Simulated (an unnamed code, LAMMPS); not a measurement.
# Molecular dynamics of Li+ PF6- in ethyl methyl carbonate at 330 K (188 atoms), part 3 of 3

Aim: follow Li+ PF6- in ethyl methyl carbonate at 330 K (188 atoms) for a short time with forces from DFT, then look at structure and electrons in the last frame.

unnamed code; Kohn-Sham DFT, PBEsol, PAW (set soft_2), plane waves.

The cell: 48 C, 36 O, 96 H, 1 P, 6 F and 1 Li. The network of contacts between molecules at the start is that of the classical potential that made the cell. The functional has no dispersion term. The density was typed from a rule of thumb and may lie off the real one at this temperature. Sampling is at Γ alone, for a cell whose shortest periodic width is 13 Å.

So far. Step 4 (Dynamics at 330 K): Over the second half of 70 fs the temperature averages 338 K with swings of 15 K r.m.s. The conserved energy stays within 0.068 meV/atom, peak to peak. From first frame to last H has the largest mean square displacement, 0.45 Å² at the end; the farthest move is 1.93 Å. The run spans 0.07 ps, too short for its means to be equilibrium values.

## 6. Single point at the last frame

The last frame is solved again with fuller output, to read the electronic structure of a thermally displaced geometry.

input.yaml reads:

```yaml
crystal:
  lattice:
    - [12.94736, 0.0, 0.0]
    - [0.0, 12.94736, 0.0]
    - [0.0, 0.0, 12.94736]
  atoms:
    - { symbol: C, position: [0.30493, 0.58011, 0.3886] }
    - { symbol: C, position: [0.32056, 0.48497, 0.45315] }
    - { symbol: O, position: [0.24961, 0.48657, 0.54269] }
    - { symbol: C, position: [0.24984, 0.40101, 0.60186] }
    - { symbol: O, position: [0.30854, 0.32895, 0.60312] }
    - { symbol: O, position: [0.17781, 0.41211, 0.67281] }
    - { symbol: C, position: [0.17719, 0.32771, 0.75224] }
    - { symbol: H, position: [0.3519, 0.56617, 0.32082] }
    - { symbol: H, position: [0.32983, 0.65003, 0.4291] }
    - { symbol: H, position: [0.22662, 0.59203, 0.35915] }
    - { symbol: H, position: [0.39827, 0.48341, 0.47516] }
    - { symbol: H, position: [0.3034, 0.42046, 0.40293] }
    - { symbol: H, position: [0.25045, 0.33018, 0.79719] }
    - { symbol: H, position: [0.10701, 0.3406, 0.79326] }
    - { symbol: H, position: [0.1704, 0.26068, 0.70269] }
    - { symbol: C, position: [0.8107, 0.60697, 0.76298] }
    - { symbol: C, position: [0.77471, 0.49743, 0.72075] }
    - { symbol: O, position: [0.81397, 0.41348, 0.785] }
    - { symbol: C, position: [0.75946, 0.39544, 0.87101] }
    - { symbol: O, position: [0.68867, 0.45007, 0.89976] }
    - { symbol: O, position: [0.80408, 0.31473, 0.91611] }
    - { symbol: C, position: [0.75269, 0.27526, 0.00814] }
    - { symbol: H, position: [0.77308, 0.6622, 0.7108] }
    - { symbol: H, position: [0.89288, 0.61463, 0.75537] }
    - { symbol: H, position: [0.78368, 0.61955, 0.8426] }
    - { symbol: H, position: [0.79895, 0.48572, 0.63719] }
    - { symbol: H, position: [0.69017, 0.49687, 0.72298] }
    - { symbol: H, position: [0.71615, 0.33299, 0.05565] }
    - { symbol: H, position: [0.69637, 0.22243, 0.97631] }
    - { symbol: H, position: [0.80706, 0.23794, 0.05969] }
    - { symbol: C, position: [0.65783, 0.93384, 0.70771] }
    - { symbol: C, position: [0.63407, 0.04469, 0.67579] }
    [... 150 atom lines left out ...]
    - { symbol: F, position: [0.54436, 0.35238, 0.44305] }
    - { symbol: F, position: [0.60457, 0.46679, 0.56341] }
    - { symbol: F, position: [0.67509, 0.31606, 0.55947] }
    - { symbol: F, position: [0.76937, 0.46315, 0.48243] }
    - { symbol: F, position: [0.70202, 0.32953, 0.37272] }
    - { symbol: Li, position: [0.44632, 0.26555, 0.55871] }
kpoints:
  mp_grid: { grid: [1, 1, 1] }
hamiltonian:
  xc: pbesol
scf:
  occupations: { method: gaussian, width: 0.05 }
output:
  forces: true
  stress: true
  populations: true
  dos:
    method: { smearing: { sigma: 0.15 } }
    de: 0.1
    projected: { site_lists: { C: [C], F: [F], H: [H], Li: [Li], O: [O] } }
  eigenvalues: true
  write_density: true
  write_potential: true
  volumetric_format: npy
  elf: true
```

On the command line:

```sh
$ dft run input.yaml --threads 4 --pin off --max-ram 8192MiB --backend cpu --events-out ev --progress --plain --runs-dir out
```

Numbers of over 12 decimals in the logs are rounded to 6 here.

The log of the run:

```text
[...]
Crystal: 188 atoms, lattice volume = 2170.419 Å³
Basis set: ecut = 420 eV, 42499 PW (Γ), exchange–correlation on 180×180×180 points (8 copies of the dense FFT grid, shifted against one another)
Bands: 465, of which v1, the nominal top of the filled ones, is band 277 counted from 1 (276 counted from 0)
Symmetry: 1 space group operations
[...]
k-points: 1
[...]
SCF iter   1: F=—  HF=-39274.884828 eV  |F-HF|=—  |Δ(HF+E_count)|=         —  Δρ=7.68e-3  dr2=9.68e-1  ethr=1.77e-3  ⟨swp⟩=6.0  Hψ=2202  notcnv=0  defer=115
[...]
SCF iter  11: F=-39274.706024 eV  HF=-39274.706024 eV  |F-HF|=5.18e-9  |Δ(HF+E_count)|=   5.40e-8  Δρ=1.03e-6  dr2=2.30e-8  ethr=1.81e-11  ⟨swp⟩=25.0  Hψ=4316  notcnv=0
SCF 1 converged in 11 iterations: F = -39274.706024 eV  dr2 = 2.30e-8
[...]
WARN: The input density's exchange-correlation potential varies sharply where the density is thin. Do not read a vacuum level from v_tot or v_xc, or from such a field of the output density. On a cell that repeats whose density bears no net charge and no dipole along the vacuum's axis use v_es (v_loc + v_h of the components); [...]
SCF converged after 11 iterations
Free energy (F): -39274.706024 eV
[...]
Internal energy: -39274.706024 eV  (E = F + TS)
E sigma→0 (E₀):  -39274.706024 eV
Fermi energy:    0.660759 eV
[...]
--- Forces (eV/Å), atoms counted from 1 ---
  atom   1  C     -0.29863681     0.11132930     0.35636600
  atom   2  C     -2.34902879     0.76503056    -0.13872619
  atom   3  O      0.68165675    -0.75048439    -0.90128063
  atom   4  C     -0.51599410     1.71044332     0.98563854
  atom   5  O      1.61590854    -1.11897430    -1.14796892
  atom   6  O     -0.64150659    -0.08610167     1.09023498
  atom   7  C      0.90146881     0.94855143    -2.35090082
  atom   8  H      0.56108999     0.24706289    -0.50448824
  atom   9  H      0.09431451     0.13550485    -0.05268268
  atom  10  H     -0.32160370    -0.12760438     0.19699581
  atom  11  H      1.81487509    -0.34853122     0.98134177
  atom  12  H     -0.18928523    -0.89796026     0.03738557
  atom  13  H     -0.58215266    -0.06155156    -0.21292619
  atom  14  H     -0.67727401     0.18877391     0.71157679
[...]
atom 187  F      0.03321411     1.26194167     0.99981594
  atom 188  Li    -0.24145130     0.15588834    -0.44604611
  max |Σ_I F_I| component: 5.54e-5 eV/Å
--- Stress (GPa, compression-positive) ---
        0.043905      -0.012633      -0.153254
       -0.012633      -0.458580       0.217207
       -0.153254       0.217207      -1.291817
  P = ⅓ Tr σ = -0.5688 GPa (-5.688 kbar)
--- Band table (eV) ---
[...]
--- Löwdin populations: 188 sites ---
  site symbol       q [e]
     0      C      4.4686
     1      C      4.0746
     2      O      6.2682
[...]
187     Li      2.2237
  spilling = 0.012885 (of n_electrons = 554.000000)
```

It took 42 s on 4 threads of Arm Neoverse V2, shared host; peak memory 3.1 GiB; 2.7 min of CPU time.

The program notes that the exchange-correlation potential is rough where the density is thin.

The run gave:

- free energy: -39274.7060 eV
- free energy per atom: -208.9080 eV/atom
- SCF cycles: 11
- pressure: -0.5688 GPa
- r.m.s. force component: 0.8648 eV/Å
- longest force: 3.72 eV/Å
- Fermi energy: 0.6608 eV
- gap (highest filled to lowest empty level): 4.923 eV
- spilling of the projection: 0.01289

Neighbours are counted within 1.34 Å (H-C), 1.85 Å (C-C), 1.73 Å (C-O), 2.58 Å (O-Li), 2.46 Å (F-Li), 2.00 Å (F-P), the cutoffs taken from the dynamics.

Length of the force by element and coordination:

| element | coordination | atoms | mean length of the force (eV/Å) | spread | least | most |
| --- | --- | --- | --- | --- | --- | --- |
| C | all | 48 | 1.87 | 0.797 | 0.383 | 3.72 |
| C | 3 | 12 | 2.39 | 0.888 | 0.676 | 3.72 |
| C | 4 | 36 | 1.69 | 0.679 | 0.383 | 3.56 |
| F | all | 6 | 1.56 | 0.454 | 0.695 | 2.04 |
| F | 1 | 5 | 1.73 | 0.261 | 1.29 | 2.04 |
| F | 2 | 1 | 0.695 | 0 | 0.695 | 0.695 |
| H | all | 96 | 0.879 | 0.446 | 0.103 | 2.09 |
| Li | all | 1 | 0.531 | 0 | 0.531 | 0.531 |
| O | all | 36 | 1.62 | 0.703 | 0.436 | 3.18 |
| O | 1 | 9 | 1.70 | 0.928 | 0.456 | 3.18 |
| O | 2 | 27 | 1.60 | 0.608 | 0.436 | 2.89 |
| P | all | 1 | 1.44 | 0 | 1.44 | 1.44 |

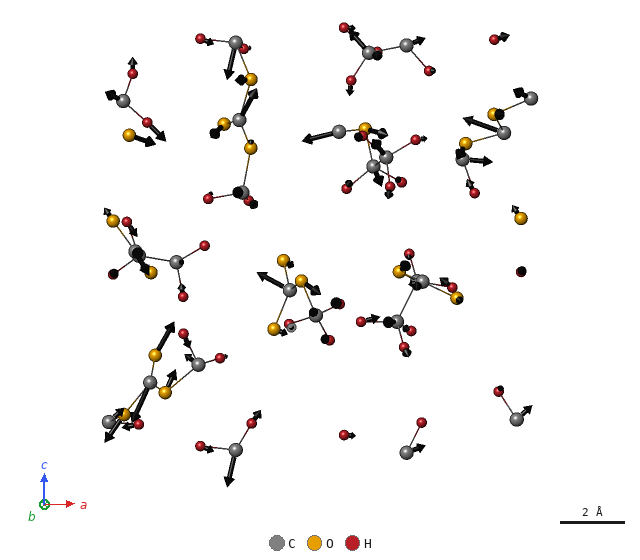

Forces as arrows; the longest in the cell is 3.72 eV/Å. Drawn is a slice 4 Å thick, seen along the normal of the ac plane. Bonds to atoms that aren't drawn are left out.

Löwdin charges by element and coordination (they lack the spilled electrons, 0.038 e an atom on average):

| element | coordination | atoms | mean charge (e) | spread | least | most |
| --- | --- | --- | --- | --- | --- | --- |
| C | all | 48 | -0.0182 | 0.440 | -0.496 | 0.723 |
| C | 3 | 12 | 0.701 | 0.0092 | 0.691 | 0.723 |
| C | 4 | 36 | -0.258 | 0.167 | -0.496 | -0.0452 |
| F | all | 6 | -0.461 | 0.0162 | -0.483 | -0.431 |
| F | 1 | 5 | -0.460 | 0.0177 | -0.483 | -0.431 |
| F | 2 | 1 | -0.463 | 0 | -0.463 | -0.463 |
| H | all | 96 | 0.202 | 0.016 | 0.155 | 0.238 |
| Li | all | 1 | 0.776 | 0 | 0.776 | 0.776 |
| O | all | 36 | -0.326 | 0.0819 | -0.521 | -0.227 |
| O | 1 | 9 | -0.419 | 0.0237 | -0.468 | -0.383 |
| O | 2 | 27 | -0.294 | 0.07 | -0.521 | -0.227 |
| P | all | 1 | 2.35 | 0 | 2.35 | 2.35 |

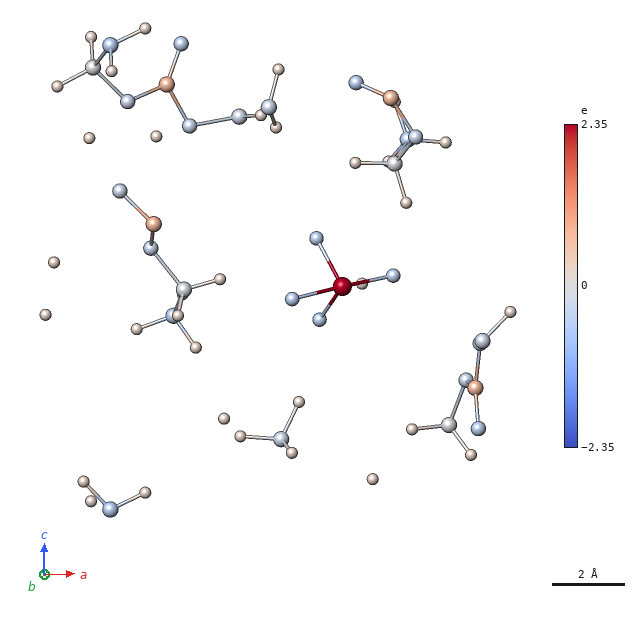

Atoms coloured by Löwdin charge. Drawn is a slice 4 Å thick, seen along the normal of the ac plane. Bonds to atoms that aren't drawn are left out.

States in the cell by windows of 1 eV, zero at the Fermi level; the larger projections on atomic orbitals stand beside the total:

| from (eV) | to (eV) | total | C p | O p | H s | F p | C s |
| --- | --- | --- | --- | --- | --- | --- | --- |
| -14 | -13 | 15.8 | 1.3 | 3.0 | 3.9 | 0.0 | 6.9 |
| -13 | -12 | 7.5 | 1.0 | 1.3 | 1.2 | 1.1 | 1.7 |
| -12 | -11 | 18.5 | 3.1 | 3.3 | 4.9 | 0.1 | 6.3 |
| -11 | -10 | 15.7 | 4.5 | 3.5 | 3.2 | 0.0 | 2.5 |
| -10 | -9 | 38.9 | 12.0 | 12.9 | 4.3 | 3.2 | 2.3 |
| -9 | -8 | 36.3 | 11.9 | 16.2 | 2.7 | 1.4 | 0.5 |
| -8 | -7 | 43.7 | 16.5 | 13.5 | 6.6 | 3.4 | 0.5 |
| -7 | -6 | 61.4 | 26.0 | 16.5 | 9.9 | 6.3 | 0.3 |
| -6 | -5 | 53.9 | 22.8 | 10.4 | 10.5 | 8.3 | 0.2 |
| -5 | -4 | 66.7 | 22.1 | 20.2 | 14.6 | 6.9 | 0.2 |
| -4 | -3 | 51.3 | 6.0 | 36.4 | 5.5 | 2.6 | 0.1 |
| -3 | -2 | 26.2 | 2.3 | 21.5 | 2.0 | 0.0 | 0.1 |
| -2 | 2 | 0.0 | 0.0 | 0.0 | 0.0 | 0.0 | 0.0 |
| 2 | 3 | 4.5 | 1.2 | 0.9 | 0.9 | 0.0 | 0.6 |
| 3 | 4 | 37.8 | 13.0 | 8.0 | 5.5 | 0.4 | 2.8 |
| 4 | 5 | 37.0 | 8.8 | 2.5 | 8.2 | 0.2 | 3.7 |

Between -26 and -14 eV lie 114 more states.

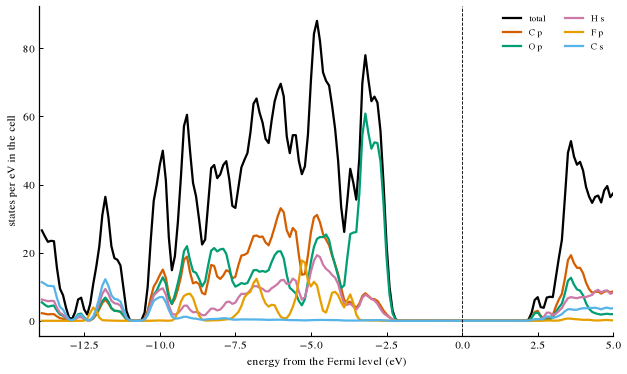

Total and projected density of states, with the broadening of the input.

Not all projections were asked for or kept, so they needn't add up to the total.

The levels nearest the highest filled one (over half full), pooled over k-points and spins:

| level less the highest filled one (eV) | occupation |
| --- | --- |
| -0.256 | 2 |
| -0.216 | 2 |
| -0.199 | 2 |
| -0.166 | 2 |
| -0.131 | 2 |
| 0 | 2 |
| 4.92 | 0 |
| 5.30 | 0 |
| 5.62 | 0 |
| 5.64 | 0 |
| 5.82 | 0 |
| 5.87 | 0 |

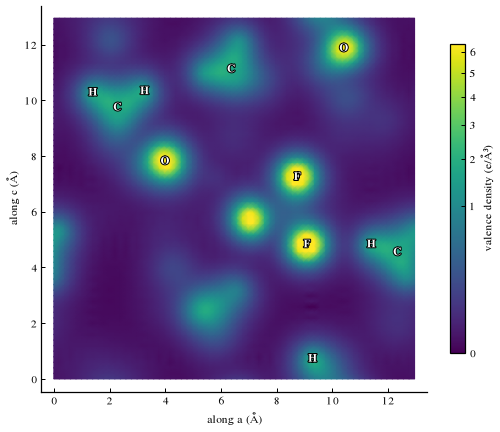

Valence density in the ac plane at fractional y = 0.329, with atoms of O and C and H and F within 0.2 Å of it. It is the smooth field of the valence electrons, not physical close to the nuclei. The colour scale is stretched toward low values.

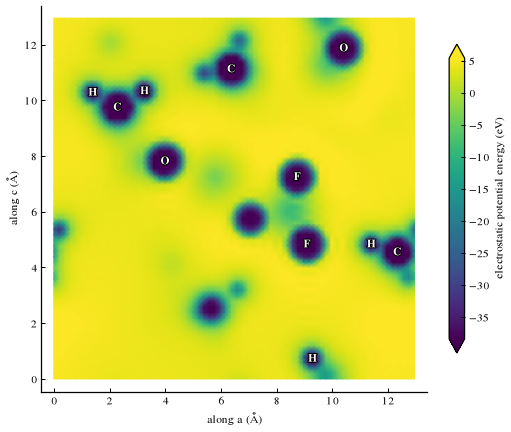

Electrostatic potential energy in the ac plane at fractional y = 0.329, with atoms of O and C and H and F within 0.2 Å of it. With pseudopotentials it is smooth inside the atoms' cores, unlike the true potential.

Mean Löwdin charges: C -0.02, F -0.46, H +0.20, Li +0.78, O -0.33, P +2.35 e (they miss 1.3 % of the electrons, so they add up to more than the cell's charge).

A closer look about C47, picked at random: 8 atoms, nearest first, numbered in the order of the input, with positions taken from that point.

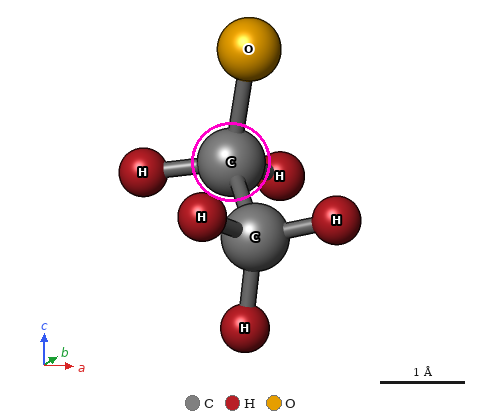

The atoms of the table, within 2.2 Å (arrows a, b, c point along x, y, z); some may hide others; the central atom is ringed.

| atom | x | y | z | distance (Å) | bonds | Löwdin charge (e) | Fx | Fy | Fz (eV/Å) |
| --- | --- | --- | --- | --- | --- | --- | --- | --- | --- |
| C47 | 0.00 | 0.00 | 0.00 | 0.00 | 4 | -0.06 | -0.59 | -1.37 | 0.14 |
| H57 | 0.27 | 0.98 | -0.34 | 1.07 | 1 | 0.21 | 0.61 | 0.76 | -0.49 |
| H56 | -1.09 | -0.10 | -0.18 | 1.11 | 1 | 0.19 | 0.11 | -0.03 | 0.23 |
| O48 | 0.26 | -0.08 | 1.42 | 1.45 | 2 | -0.26 | -0.01 | -0.26 | 0.35 |
| C46 | 0.75 | -1.19 | -0.64 | 1.54 | 4 | -0.47 | -1.43 | 0.11 | -0.20 |
| H55 | 1.77 | -1.14 | -0.37 | 2.14 | 1 | 0.21 | 1.55 | 0.32 | -0.03 |
| H53 | 0.62 | -1.22 | -1.76 | 2.23 | 1 | 0.19 | 0.09 | 0.19 | 0.84 |
| H54 | 0.43 | -2.18 | -0.22 | 2.23 | 1 | 0.21 | -0.38 | 0.56 | -0.17 |

The column of bonds counts only the pairs H-C within 1.34 Å, C-C within 1.85 Å, C-O within 1.73 Å, O-Li within 2.58 Å, F-Li within 2.46 Å, F-P within 2.00 Å; other neighbours, such as metal atoms beside each other in a compound, aren't counted, and periodic images can show an atom twice.

## 7. Summary of results

| Item | Value |
| --- | --- |
| mean temperature, second half | 337.9 K |
| temperature swing, second half | 14.56 K |
| slope of the conserved energy against time, by least squares | 0.0142 meV/atom/ps |
| free energy per atom | -208.9080 eV/atom |
| pressure | -0.5688 GPa |
| r.m.s. force component | 0.8648 eV/Å |
| gap (highest filled to lowest empty level) | 4.923 eV |
| wall time of the 3 DFT runs | 31 min |

Over the second half of 70 fs the temperature averages 338 K with swings of 15 K r.m.s. The conserved energy stays within 0.068 meV/atom, peak to peak. The run spans 0.07 ps, too short for its means to be equilibrium values. By these cutoffs 75 % of C atoms have 4, 83 % of F atoms have 1, all H atoms have 1 and all Li atoms have 4 bonded neighbours. Between filled and empty levels lie 4.92 eV (at Γ alone); a semilocal functional tends to put such gaps too low. In a disordered cell it changes from sample to sample and from frame to frame.

**Limits.** The network of contacts between molecules at the start is that of the classical potential that made the cell; DFT moved the atoms only locally, and no bond changed. The pressure of a single frame lacks the kinetic term, about 0.40 GPa here.

[Logs are printed without paths, hosts, clocks, repeated set-up lines and the standing remarks that a program may print on its own settings, such as how far it seeks lower states.]

[Hosts, paths, dates, database ids (printed as entryN), source tags and the programs' standing remarks are cut or masked in the printed files.]
